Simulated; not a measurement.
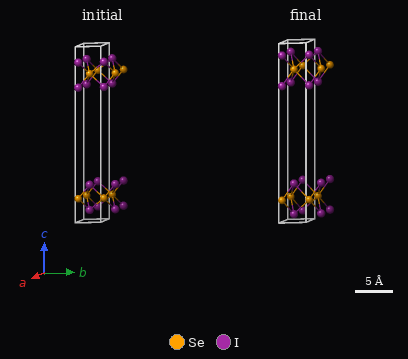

The structure of a crystal of SeI$_{2}$ (built on the MoS2-164 type type) before (left) and after (right) a relaxation, at one scale.

The picture is a ball-and-stick view of the cell of the calculation, repeated 2 × 2 × 1 with one cell outlined, seen slightly off an axis.

Theory: DFT, PBEsol, plane waves, PAW. (plane-wave cutoff 420 eV; k-point mesh 9 × 9 × 2; occupations fermi dirac; smearing width 0.03 eV; no spin polarisation; cell and atoms relaxed; force threshold 0.01 eV/Å; at most 120 steps)

Question: Summarise the run.

Answer: The energy falls by 522 meV per atom in 7 accepted moves (8 points after the start). The largest force component goes from 3.4 to 0.00071 eV/Å. Pressure: 11.61 GPa at the start and 0.00 GPa at the end. The SCF was repeated once at an unchanged geometry on a basis and grid sized afresh for the cell, which shifted the energy by 0.4 meV per atom at most. The largest moves relative to the cell, 0.58 Å, are those of I atoms. By element the largest moves are I 0.58 Å, Se 0.25 Å. The drawn cell changes as follows: a = b 3.574 → 3.792 Å (+6.1 %), c 24.323 → 24.796 Å (+1.9 %); the volume changes by +14.8 %. Some distances before and after: I–I 4.287 → 3.457 Å, I–I 3.481 → 4.232 Å, I–Se 2.699 → 3.050 Å. Bond angles that change, for instance: I–Se–I 80.3° → 88.0°, I–Se–I 82.9° → 76.9°, Se–I–Se 82.9° → 76.9°. The space group stays P-3m1 (No. 164). The run took 58 s on 2 threads of AMD EPYC 7R13 Processor (Zen 3), with other jobs on the host, peak memory 0.92 GiB.
